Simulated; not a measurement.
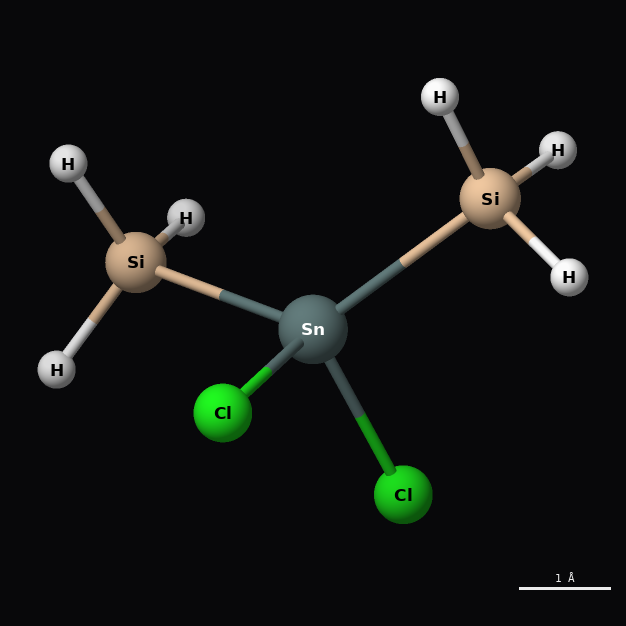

Ball-and-stick drawing of a structure.

The geometry was computed by an optimisation with PBE0-D4/def2-TZVP.

> What is the molecular formula?

Cl₂H₆Si₂Sn, 11 atoms: 2 chlorine, 6 hydrogen, 2 silicon and 1 tin.

> How many bonds of each kind are drawn?

6 Si–H, 2 Si–Sn, 2 Cl–Sn.

> Name some functional groups or characteristic bonds that it holds.

Among them: Si–H bond.

More results for the same structure follow; atom numbers are the same in all pictures, views and colours differ.

**Dipole moment**

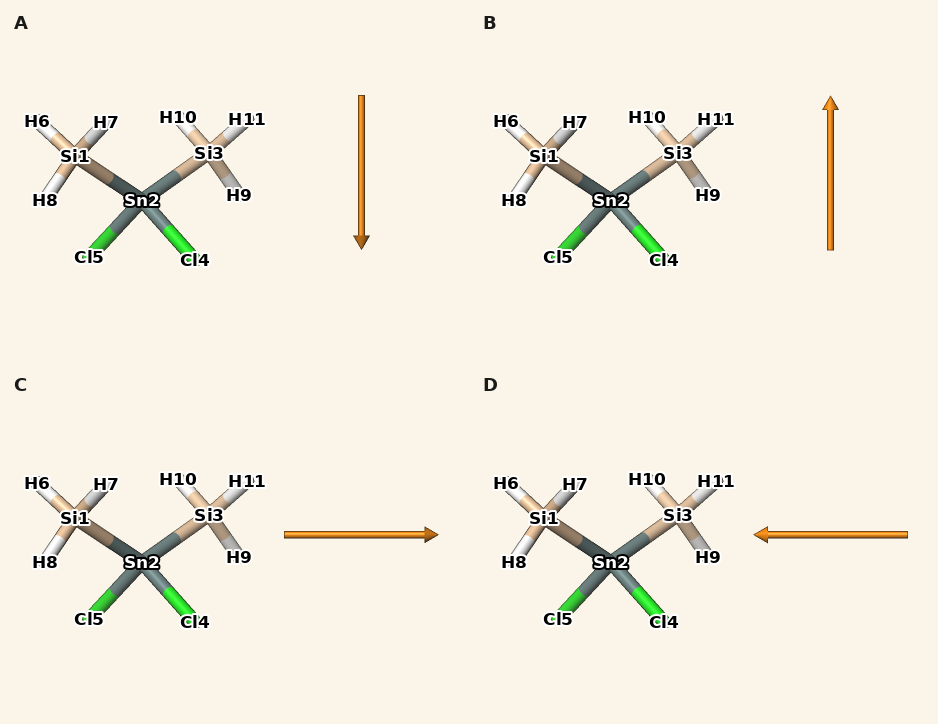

The same molecule four times, each with an arrow. Method: RKS ωB97M-V/def2-TZVPP, core potentials on Sn.

> Which arrow points along the dipole moment, from the negative to the positive end?

B. The dipole moment is 3.66 D; it points from the side of Cl4, Cl5 to the side of H6, H7, H10, H11 (the outermost atoms at the two ends).

**Vibrations**

Harmonic vibrations computed with RKS PBE0-D4/def2-TZVP, core potentials on Sn at a stationary point of the same level.

> How many vibrational modes are there, and where do they lie?

27 modes: 61, 67, 69, 74, 74, 99, 111, 278, 327, 360, 360, 460, 475, 493, 497, 820, 852, 928, 931, 931, 933, 2226, 2229, 2247, 2248, 2258, 2258 cm⁻¹.

**Charges**

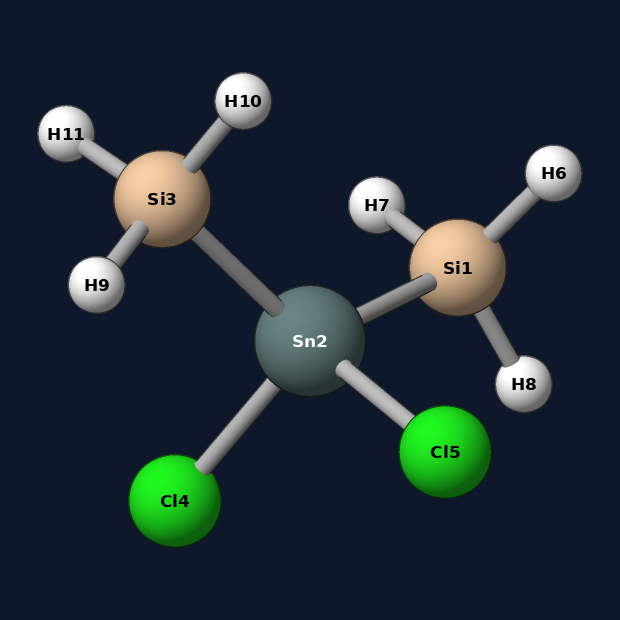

The questions are on Mulliken charges. Method: RKS r2SCAN-D4/def2-TZVPP, core potentials on Sn.

> Which atom carries the highest charge (most positive or least negative)?

Sn2 (0.78 e).

> And the lowest?

Cl4, Cl5 (−0.38 e).

List the Mulliken charges.

| atom | value (e) |
| --- | --- |
| Si1 | 0.10 |
| Sn2 | 0.78 |
| Si3 | 0.10 |
| Cl4 | −0.38 |
| Cl5 | −0.38 |
| H6 | −0.04 |
| H7 | −0.04 |
| H8 | −0.03 |
| H9 | −0.03 |
| H10 | −0.04 |
| H11 | −0.04 |

Mulliken values depend strongly on the basis set and can even reverse the polarity of a bond.

Wall times with 11 atoms in the input: r2SCAN-D4/def2-TZVPP single point, 11 s; wB97M-V/def2-TZVPP single point, 29 s; PBE0-D4/def2-TZVP relaxation, 48 s; PBE0-D4/def2-TZVP vibrational analysis, 5.4 min. They ran on 4 threads of Arm Neoverse V1. Launch command: `dft run in.yaml --threads 4 --pin off --events-out ev --progress --plain --max-ram 11315MiB`. This isn't a like-for-like benchmark. The hosts were shared, so the times are rough. The program was a development build.
